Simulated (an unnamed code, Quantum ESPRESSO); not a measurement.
# In2Te2, 1 layer: the energy at a withheld member of a series

**Set-up.** Quantum ESPRESSO 7.5, PBE, GBRV ultrasoft. Cell and atoms are first relaxed; each strained cell is then held and the atoms relax in it. A periodic run with 15 Å of vacuum in the starting cell gives the vacuum levels, and bands follow along a path. The series steps biaxial strain. Energies count from the lowest.

```
biaxial strain  energy (eV)
          -4 %       0.0959
          -3 %       0.0529
          -2 %       0.0232
          -1 %       0.0058
           1 %       0.0049
           2 %       0.0199
           3 %       0.0442
           4 %       0.0771
```

One more run was made and is withheld. What is the energy at 0 %?

**Fit.** The rows at -1 % and 1 % give a slope of (0.0049 − (0.0058))/(1 − (−1)) = −0.00045, so a straight line gives 0.0053 eV. A parabola through these and the row at -2 % gives −0.0003 eV.

**Check.** 0.0000 eV. The line misses by +0.0053 and the parabola by −0.0003 eV. The parabola does better.

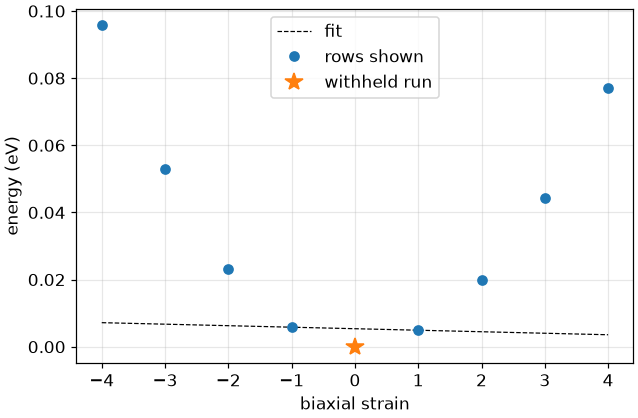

The rows shown, the fit and the withheld run.

**Limits.** Semilocal gaps are too small; the 1×1 cell can't ripple over many cells under compression as a free sheet would. No spin-orbit coupling.

Wall times in the study that this comes from, which may hold more runs than are used here (PBE, InTe, 4 atoms), all on 8 MPI ranks of Arm Neoverse V1, shared host:

| program | run | k-mesh | cutoff | runs | wall time |
| --- | --- | --- | --- | --- | --- |
| Quantum ESPRESSO's pw.x | relaxation of atoms | 12×12×1 | 50 Ry | 9 | 30 s to 4.7 min each |
| Quantum ESPRESSO's pw.x | SCF | 12×12×1 | 40 Ry | 9 | 16 to 23 s each |
| Quantum ESPRESSO's pp.x | post-processing | – | – | 9 | 0.94 to 0.99 s each |
| Quantum ESPRESSO's pw.x | bands at fixed density | – | 40 Ry | 9 | 17 to 25 s each |

Each time is that of one step. Some steps read the files of earlier runs, which need not all be listed here.

[Logs are printed without paths, hosts, clocks, repeated set-up lines and the standing remarks that a program may print on its own settings, such as how far it seeks lower states.]
